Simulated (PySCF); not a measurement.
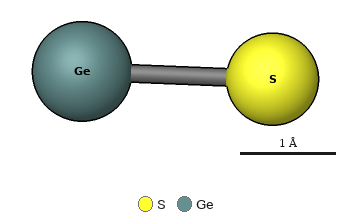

Fig. 1: The starting structure (ball-and-stick view, seen at a tilt). Sticks mark near contacts. Bond lengths as drawn: Ge–S 2.01 Å.

## Geometry relaxation, with input and output: GeS

System: GeS (germanium sulfide (GeS)).
Method: HF/6-31G*, RHF (PySCF 2.14.0).

Log:
```
#|     Arguments passed to driver run_optimizer():      |#
customengine              <pyscf.geomopt.geometric_solver.PySCFEngine object>
maxiter                   80
----------------------------------------------------------
Custom engine selected.
Bonds will be generated from interatomic distances less than 1.20 times sum of covalent radii
6 internal coordinates being used (instead of 6 Cartesians)
Internal coordinate system (atoms numbered from 1):
Distance 1-2
Translation-X 1-2
Translation-Y 1-2
Translation-Z 1-2
Rotation-A 1-2
Rotation-B 1-2
Rotation-C 1-2
<class 'geometric.internal.Distance'> : 1
<class 'geometric.internal.TranslationX'> : 1
<class 'geometric.internal.TranslationY'> : 1
<class 'geometric.internal.TranslationZ'> : 1
<class 'geometric.internal.RotationA'> : 1
<class 'geometric.internal.RotationB'> : 1
<class 'geometric.internal.RotationC'> : 1
> ===== Optimization Info: ====
> Job type: Energy minimization
> Maximum number of optimization cycles: 80
> Initial / maximum trust radius (Angstrom): 0.100 / 0.300
> Convergence Criteria:
> Will converge when all 5 criteria are reached:
>  |Delta-E| < 1.00e-06
>  RMS-Grad  < 3.00e-04
>  Max-Grad  < 4.50e-04
>  RMS-Disp  < 1.20e-03
>  Max-Disp  < 1.80e-03
> === End Optimization Info ===

Geometry optimization cycle 1
Cartesian coordinates (Angstrom)
 Atom        New coordinates             dX        dY        dZ
   S   0.000000   0.000000  -1.006043    0.000000  0.000000  0.000000
  Ge   0.000000   0.000000   1.006043    0.000000  0.000000  0.000000

WARN: Mole.unit (angstrom) is changed to Bohr

converged SCF energy = -2472.62397548339
--------------- RHF_Scanner gradients ---------------
         x                y                z
0 S     0.0000000000     0.0000000000    -0.0059962830
1 Ge    -0.0000000000    -0.0000000000     0.0059962830
----------------------------------------------
cycle 1: E = -2472.62397548  dE = -2472.62  norm(grad) = 0.00848002
Step    0 : Gradient = 5.996e-03/5.996e-03 (rms/max) Energy = -2472.6239754834
Hessian Eigenvalues: 5.00000e-02 5.00000e-02 5.00000e-02 ... 5.00000e-02 5.00000e-02 3.32417e-01

Geometry optimization cycle 2
Cartesian coordinates (Angstrom)
 Atom        New coordinates             dX        dY        dZ
   S  -0.000000  -0.000000  -1.001270   -0.000000 -0.000000  0.004773
  Ge   0.000000   0.000000   1.001270    0.000000  0.000000 -0.004773
converged SCF energy = -2472.62403065171
--------------- RHF_Scanner gradients ---------------
         x                y                z
0 S     0.0000000000    -0.0000000000    -0.0000804230
1 Ge    -0.0000000000     0.0000000000     0.0000804230
----------------------------------------------
cycle 2: E = -2472.62403065  dE = -5.51683e-05  norm(grad) = 0.000113735
Step    1 : Displace = 4.773e-03/4.773e-03 (rms/max) Trust = 1.000e-01 (=) Grad = 8.042e-05/8.042e-05 (rms/max) E (change) = -2472.6240306517 (-5.517e-05) Quality = 1.020
Hessian Eigenvalues: 5.00000e-02 5.00000e-02 5.00000e-02 ... 5.00000e-02 5.00000e-02 3.27958e-01

Geometry optimization cycle 3
Cartesian coordinates (Angstrom)
 Atom        New coordinates             dX        dY        dZ
   S  -0.000000   0.000000  -1.001205   -0.000000  0.000000  0.000065
  Ge   0.000000  -0.000000   1.001205    0.000000 -0.000000 -0.000065
converged SCF energy = -2472.62403066137
--------------- RHF_Scanner gradients ---------------
         x                y                z
0 S     0.0000000000    -0.0000000000     0.0000017493
1 Ge    -0.0000000000     0.0000000000    -0.0000017493
----------------------------------------------
cycle 3: E = -2472.62403066  dE = -9.65838e-09  norm(grad) = 2.47387e-06
```

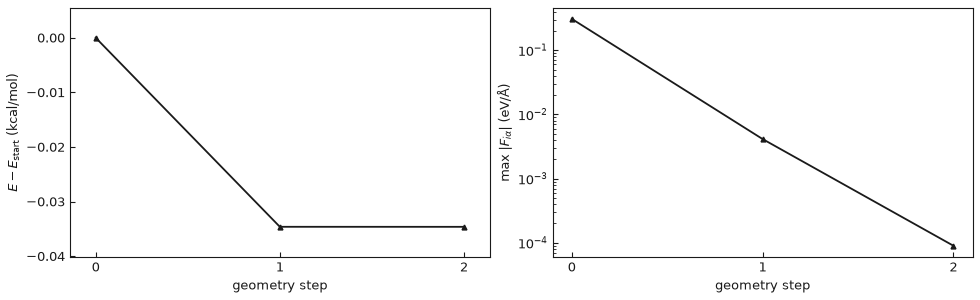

Fig. 2: Progress of the relaxation, step by step (steps are counted from 0). The largest moves after the best rigid fit, 0.005 Å, are those of S1 and Ge2. Largest moves by element: S 0.005 Å, Ge 0.005 Å. Among the contacts that change: S1–Ge2 2.012 → 2.002 Å. After 2 geometry steps the energy has fallen by 0.03 kcal/mol. Largest force component: 0.31 eV/Å at the start, under 0.0001 eV/Å at the end. (Atoms are counted from 1 in the order of the input.)

```
Step    2 : Displace = 6.488e-05/6.488e-05 (rms/max) Trust = 1.414e-01 (+) Grad = 1.749e-06/1.749e-06 (rms/max) E (change) = -2472.6240306614 (-9.658e-09) Quality = 0.979
Hessian Eigenvalues: 5.00000e-02 5.00000e-02 5.00000e-02 ... 5.00000e-02 5.00000e-02 3.27958e-01
Converged! =D

converged: True
S          -0.00000000        0.00000000       -1.00120535
Ge          0.00000000       -0.00000000        1.00120535
converged SCF energy = -2472.62403066137
E = -2472.6240306614 Eh
frequencies (1/cm) [630.7]
temperature 298.1500 [K]
pressure 101325.00 [Pa]
Rotational constants [GHz] inf 5.66678 5.66678
Symmetry number 1
Zero-point energy (ZPE) 0.00144 [Eh]   3772.521 [J/mol]
                           tot       elec      trans        rot        vib
Entropy [J/mol/K]       234.937      0.000    166.752     66.513      1.673
Cv [J/mol/K]             24.834      0.000     12.472      8.314      4.048
Cp [J/mol/K]             33.148      0.000     20.786      8.314      4.048
Internal energy [J/mol]                      3718.434   2478.956   4150.124
Internal energy [Eh]   -2472.62009  -2472.62403
Enthalpy [J/mol]                             6197.391   2478.956   4150.124
Enthalpy [Eh]          -2472.61915
Gibbs free energy [J/mol]                  -43519.628 -17351.917   3651.462
Gibbs free energy [Eh] -2472.64582
```

Trajectory as extended XYZ (Å, eV, eV/Å), 3 frames, from step=0 to step=2:
```
2
Properties=species:S:1:pos:R:3:forces:R:3 step=0 energy=-67283.52604
S     0.0000    0.0000   -1.0060    0.0000   0.0000   0.3083
Ge    0.0000    0.0000    1.0060    0.0000   0.0000  -0.3083
2
Properties=species:S:1:pos:R:3:forces:R:3 step=1 energy=-67283.52754
S     0.0000    0.0000   -1.0013    0.0000   0.0000   0.0041
Ge    0.0000    0.0000    1.0013    0.0000   0.0000  -0.0041
2
Properties=species:S:1:pos:R:3:forces:R:3 step=2 energy=-67283.52754
S     0.0000    0.0000   -1.0012    0.0000   0.0000  -0.0001
Ge    0.0000    0.0000    1.0012    0.0000   0.0000   0.0001
```

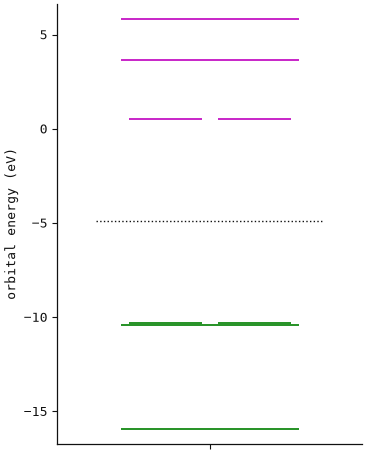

Fig. 3: Orbital energies near the frontier; the dotted line parts filled from empty levels, and levels within 0.02 eV of each other stand side by side. Highest filled −10.29 eV, lowest empty 0.50 eV, 10.79 eV apart.

The run was set up as follows.

Input (job.py):
```python
import numpy
from pyscf import gto, symm
from pyscf.hessian import thermo
from pyscf.geomopt.geometric_solver import kernel as optimise

system = gto.M(
    atom='mol.xyz',
    verbose=3,
    max_memory=1860,
    basis='6-31g*',
    spin=0,
)

calc0 = system.RHF()
calc0.conv_tol = 1e-10
converged, mol_eq = optimise(calc0, maxsteps=80)
print('converged:', converged)
print(mol_eq.tostring())

calc0.reset(mol_eq)
system = mol_eq
calc0.kernel()
etot = calc0.e_tot
print('E = %.10f Eh' % etot)
hess = calc0.Hessian().kernel()
modes = thermo.harmonic_analysis(system, hess)
print('frequencies (1/cm)', numpy.round(modes['freq_wavenumber'], 1))
symm.geom.TOLERANCE = 1e-3  # for the symmetry number
th = thermo.thermo(calc0, modes['freq_au'], 298.15, 101325)
thermo.dump_thermo(system, th)
```

File mol.xyz:
```
2

S      0.000000     0.000000    -1.006043
Ge     0.000000     0.000000     1.006043
```

Launched with:
```bash
OMP_NUM_THREADS=1 python job.py
```

Summary:

| quantity | value |
| --- | --- |
| outcome | converged |
| total energy | −2472.624031 hartree |
| basis functions | 50 |
| HOMO | −10.29 eV |
| LUMO | 0.50 eV |
| zero-point energy | 0.001437 hartree |
| dipole moment | 2.77 D |
| wavenumbers, lowest and highest | 631 cm⁻¹ |
| hardware | 1 thread of Arm Neoverse V1, 24 GiB of memory available, shared host |
| wall time | 34 s |
| peak memory | 0.14 GiB |
